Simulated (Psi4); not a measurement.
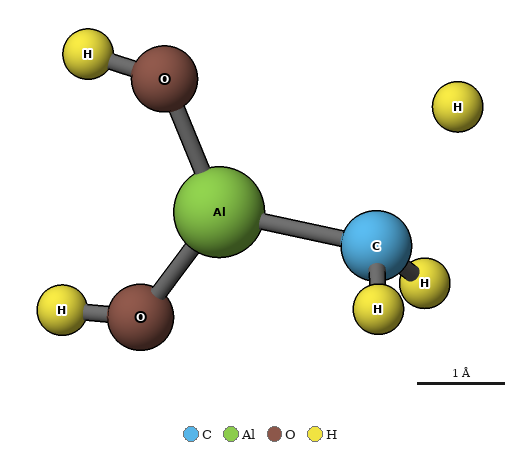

Figure 1. The structure as given in the input (ball-and-stick view, seen at a tilt). Sticks mark near contacts. Bond lengths as drawn: Al–C 1.93 Å, Al–O 1.70 Å, C–H 1.09 Å and H–O 0.95 Å.

**CH$_{5}$AlO$_{2}$: single-point calculation (part 1 of 2)**

- system: CH$_{5}$AlO$_{2}$
- method: PBE/def2-SVP, UKS, dispersion D3(BJ) (Psi4 1.11)

### Output
```
=> Loading Basis Set <=

    Name: DEF2-SVP
    Role: ORBITAL
    Keyword: BASIS

         ---------------------------------------------------------
                                   SCF
                              UHF Reference
                        1 Threads,   1525 MiB Core
         ---------------------------------------------------------

  ==> Geometry <==

    Molecular point group: c1
    Full point group: C1

    Geometry (in Angstrom), charge = 0, multiplicity = 1:

       Center              X                  Y                   Z               Mass
    ------------   -----------------  -----------------  -----------------  -----------------
         C           -0.017755789035     1.400618009412    -1.317303731310    12.000000000000
         AL           0.006064210965    -0.012111990588     0.002416268690    26.981538530000
         O            0.965094210965    -1.382071990588    -0.289933731310    15.994914619570
         O           -0.926385789035     0.159248009412     1.410926268690    15.994914619570
         H           -0.219615789035     1.003148009412    -2.315513731310     1.007825032230
         H           -1.377743789035     2.757276009412    -0.902668731310     1.007825032230
         H            0.953194210965     1.901998009412    -1.367913731310     1.007825032230
         H            1.055684210965    -2.131521990588     0.294106268690     1.007825032230
         H           -0.976785789035    -0.476451990588     2.121246268690     1.007825032230

  Running in c1 symmetry.

  Rotational constants: A =      0.20836  B =      0.18194  C =      0.09895 [cm^-1]
  Rotational constants: A =   6246.46167  B =   5454.35958  C =   2966.37153 [MHz]
  Nuclear repulsion =  155.983949117354911

  Charge       = 0
  Multiplicity = 1
  Electrons    = 40
  Nalpha       = 20
  Nbeta        = 20

  ==> Algorithm <==

  SCF Algorithm Type is DF.
  DIIS enabled.
  MOM disabled.
  Fractional occupation disabled.
  Guess Type is SAD.
  Energy threshold   = 1.00e-06
  Density threshold  = 1.00e-06
  Integral threshold = 1.00e-12

  ==> Primary Basis <==

  Basis Set: DEF2-SVP
    Blend: DEF2-SVP
    Number of shells: 41
    Number of basis functions: 85
    Number of Cartesian functions: 89
    Spherical Harmonics?: true
    Max angular momentum: 2

   => Loading Basis Set <=

    Name: (DEF2-SVP AUX)
    Role: JKFIT
    Keyword: DF_BASIS_SCF

  ==> Integral Setup <==

  DFHelper Memory: AOs need 0.026 GiB; user supplied 1.118 GiB.
  SCF_SUBTYPE=INCORE selected. In-core MEM_DF algorithm will be used.
  Using in-core AOs.

  ==> MemDFJK: Density-Fitted J/K Matrices <==

    J tasked:                   Yes
    K tasked:                   Yes
    wK tasked:                   No
    Memory [MiB]:              1144
    Algorithm:                 Core
    Schwarz Cutoff:           1E-12
    Mask sparsity (%):       2.7405
    Fitting Condition:        1E-10

   => Auxiliary Basis Set <=

  Basis Set: (DEF2-SVP AUX)
    Blend: DEF2-UNIVERSAL-JKFIT
    Number of shells: 143
    Number of basis functions: 447
    Number of Cartesian functions: 530
    Spherical Harmonics?: true
    Max angular momentum: 4

  Minimum eigenvalue in the overlap matrix is 1.5982095495E-02.
  Reciprocal condition number of the overlap matrix is 3.3478350091E-03.
    Using symmetric orthogonalization.

  ==> Pre-Iterations <==

  SCF Guess: Superposition of Atomic Densities via on-the-fly atomic UHF (no occupation information).

   -------------------------
    Irrep   Nso     Nmo
   -------------------------
     A         85      85
   -------------------------
    Total      85      85
   -------------------------

  ==> Iterations <==

                           Total Energy        Delta E     RMS |[F,P]|

   @DF-UHF iter SAD:  -430.55660399779441   -4.30557e+02   0.00000e+00
  Mixing beta HOMO/LUMO orbitals (20,21)
   @DF-UHF iter   1:  -431.89062795855943   -1.33402e+00   8.83938e-03 DIIS/ADIIS
   @DF-UHF iter   2:  -431.83831515066998    5.23128e-02   7.44921e-03 DIIS/ADIIS
   @DF-UHF iter   3:  -432.09052353804128   -2.52208e-01   4.55359e-03 DIIS/ADIIS
   @DF-UHF iter   4:  -432.17170571767184   -8.11822e-02   9.60942e-04 DIIS/ADIIS
   @DF-UHF iter   5:  -432.18812710805526   -1.64214e-02   5.31857e-04 DIIS/ADIIS
   @DF-UHF iter   6:  -432.19304208007804   -4.91497e-03   3.56026e-04 DIIS/ADIIS
   @DF-UHF iter   7:  -432.19597374381425   -2.93166e-03   1.94700e-04 DIIS/ADIIS
   @DF-UHF iter   8:  -432.19706650177568   -1.09276e-03   6.60674e-05 DIIS
   @DF-UHF iter   9:  -432.19714973145039   -8.32297e-05   2.17460e-05 DIIS
   @DF-UHF iter  10:  -432.19715904112820   -9.30968e-06   8.51454e-06 DIIS
   @DF-UHF iter  11:  -432.19716051908154   -1.47795e-06   4.35303e-06 DIIS
   @DF-UHF iter  12:  -432.19716089611927   -3.77038e-07   2.41719e-06 DIIS
   @DF-UHF iter  13:  -432.19716102733526   -1.31216e-07   8.73025e-07 DIIS
  Energy and wave function converged.

    Wavefunction stable under totally symmetric rotations.
    Lowest totally symmetric eigenvalue: 0.161094
    Lowest UHF->UHF stability eigenvalues:
       A 0.161094

    Stability analysis over.

  ==> Post-Iterations <==

   @Spin Contamination Metric:   6.081042889E-01
   @S^2 Expected:                0.000000000E+00
   @S^2 Observed:                6.081042889E-01
   @S   Expected:                0.000000000E+00
   @S   Observed:                0.000000000E+00

    Orbital Energies [Eh]
    ---------------------

    Alpha Occupied:

       1A    -58.448121     2A    -20.531498     3A    -20.525246
       4A    -11.242276     5A     -4.882163     6A     -3.202329
       7A     -3.200922     8A     -3.198687     9A     -1.286245
      10A     -1.273790    11A     -0.908770    12A     -0.689824
      13A     -0.668074    14A     -0.558123    15A     -0.544160
      16A     -0.506267    17A     -0.492957    18A     -0.486421
      19A     -0.470253    20A     -0.403502

    Alpha Virtual:

      21A      0.095173    22A      0.128454    23A      0.134913
      24A      0.194709    25A      0.209509    26A      0.253354
      27A      0.259781    28A      0.286192    29A      0.315679
      30A      0.365049    31A      0.484673    32A      0.556985
      33A      0.581425    34A      0.592687    35A      0.656938
      36A      0.703878    37A      0.732101    38A      0.808595
      39A      0.845336    40A      0.890765    41A      0.893338
      42A      0.921113    43A      0.925599    44A      0.929892
      45A      0.972249    46A      1.053499    47A      1.128353
      48A      1.265279    49A      1.314569    50A      1.333058
      51A      1.340727    52A      1.431755    53A      1.461810
      54A      1.472420    55A      1.526842    56A      1.643355
      57A      1.662711    58A      1.735856    59A      1.755840
      60A      1.762963    61A      1.773502    62A      1.899498
      63A      1.959977    64A      2.014603    65A      2.062113
      66A      2.170562    67A      2.220335    68A      2.249820
      69A      2.494815    70A      2.499372    71A      2.597813
      72A      2.605138    73A      2.713678    74A      3.063025
      75A      3.078892    76A      3.104803    77A      3.170334
      78A      3.251503    79A      3.285301    80A      3.352162
      81A      3.374170    82A      3.521817    83A      3.582259
      84A      4.115652    85A      4.139343

    Beta Occupied:

       1A    -58.448264     2A    -20.531205     3A    -20.525350
       4A    -11.222498     5A     -4.882417     6A     -3.202424
       7A     -3.200675     8A     -3.199180     9A     -1.285763
      10A     -1.273807    11A     -0.846865    12A     -0.688046
      13A     -0.667416    14A     -0.545214    15A     -0.543854
      16A     -0.505643    17A     -0.492832    18A     -0.486287
      19A     -0.463744    20A     -0.429067

    Beta Virtual:

      21A      0.094194    22A      0.125457    23A      0.136223
      24A      0.195000    25A      0.222901    26A      0.256318
      27A      0.267776    28A      0.295030    29A      0.323868
      30A      0.369627    31A      0.485313    32A      0.567980
      33A      0.582114    34A      0.594421    35A      0.612594
      36A      0.699635    37A      0.707257    38A      0.814906
      39A      0.860101    40A      0.890686    41A      0.912164
      42A      0.934653    43A      0.940348    44A      0.947615
      45A      0.978053    46A      1.056517    47A      1.137752
      48A      1.265466    49A      1.314676    50A      1.333777
      51A      1.340955    52A      1.438389    53A      1.459910
      54A      1.471944    55A      1.547585    56A      1.637799
      57A      1.660305    58A      1.669653    59A      1.693638
      60A      1.736150    61A      1.773644    62A      1.879335
      63A      1.947791    64A      2.014649    65A      2.062747
      66A      2.145473    67A      2.234801    68A      2.282969
      69A      2.531103    70A      2.534928    71A      2.598947
      72A      2.605449    73A      2.730003    74A      3.063159
      75A      3.079009    76A      3.116153    77A      3.170676
      78A      3.251656    79A      3.297419    80A      3.352354
      81A      3.374248    82A      3.522330    83A      3.582395
      84A      4.115845    85A      4.139444

    Final Occupation by Irrep:
              A
    DOCC [    20 ]
    SOCC [     0 ]
    NA   [    20 ]
    NB   [    20 ]

  @DF-UHF Final Energy:  -432.19716102733526

   => Energetics <=

    Nuclear Repulsion Energy =            155.9839491173549106
    One-Electron Energy =                -909.4021753776505648
    Two-Electron Energy =                 321.2210652329604272
    Total Energy =                       -432.1971610273352553

  UHF NO Occupations:
  HONO-2 :   18  A 1.9993003
  HONO-1 :   19  A 1.9985493
  HONO-0 :   20  A 1.6304062
  LUNO+0 :   21  A 0.3695938
  LUNO+1 :   22  A 0.0014507
  LUNO+2 :   23  A 0.0006997
  LUNO+3 :   24  A 0.0006038

Computation Completed

Properties will be evaluated at   0.000000,   0.000000,   0.000000 [a0]

Properties computed using the SCF density matrix

 Multipole Moments:

 ------------------------------------------------------------------------------------
     Multipole            Electronic (a.u.)      Nuclear  (a.u.)        Total (a.u.)
 ------------------------------------------------------------------------------------

 L = 1.  Multiply by 2.5417464519 to convert [e a0] to [Debye]
 Dipole X            :          0.8179420           -0.5353586            0.2825834
 Dipole Y            :         -3.7547621            2.8688091           -0.8859531
 Dipole Z            :          2.5386416           -2.0318605            0.5067812
 Magnitude           :                                                    1.0590530

 ------------------------------------------------------------------------------------

	total time  =          1 seconds =       0.02 minutes

   => Loading Basis Set <=

    Name: DEF2-SVP
    Role: ORBITAL
    Keyword: BASIS

   => PBE-D3(BJ): Empirical Dispersion <=

        s6 =       1.000000
        s8 =       0.787500
        a1 =       0.428900
        a2 =       4.440700

         ---------------------------------------------------------
                                   SCF
                              UKS Reference
                        1 Threads,   1525 MiB Core
         ---------------------------------------------------------

  ==> Geometry <==

    Molecular point group: c1
    Full point group: C1

    Geometry (in Angstrom), charge = 0, multiplicity = 1:

       Center              X                  Y                   Z               Mass
    ------------   -----------------  -----------------  -----------------  -----------------
         C           -0.017755789035     1.400618009412    -1.317303731310    12.000000000000
         AL           0.006064210965    -0.012111990588     0.002416268690    26.981538530000
         O            0.965094210965    -1.382071990588    -0.289933731310    15.994914619570
         O           -0.926385789035     0.159248009412     1.410926268690    15.994914619570
         H           -0.219615789035     1.003148009412    -2.315513731310     1.007825032230
         H           -1.377743789035     2.757276009412    -0.902668731310     1.007825032230
         H            0.953194210965     1.901998009412    -1.367913731310     1.007825032230
         H            1.055684210965    -2.131521990588     0.294106268690     1.007825032230
         H           -0.976785789035    -0.476451990588     2.121246268690     1.007825032230

  Running in c1 symmetry.

  Rotational constants: A =      0.20836  B =      0.18194  C =      0.09895 [cm^-1]
  Rotational constants: A =   6246.46167  B =   5454.35958  C =   2966.37153 [MHz]
  Nuclear repulsion =  155.983949117354911

  Charge       = 0
  Multiplicity = 1
  Electrons    = 40
  Nalpha       = 20
  Nbeta        = 20

  ==> Algorithm <==

  SCF Algorithm Type is DF.
  DIIS enabled.
  MOM disabled.
  Fractional occupation disabled.
  Guess Type is READ.
  Energy threshold   = 1.00e-06
  Density threshold  = 1.00e-06
  Integral threshold = 1.00e-12

  ==> Primary Basis <==
```

Run time: the Psi4 run behind this (9 atoms in its input) needed 9 s (wall time) on one thread of Intel Xeon 6975P-C (Granite Rapids). The host was shared with other jobs, which can slow a run.
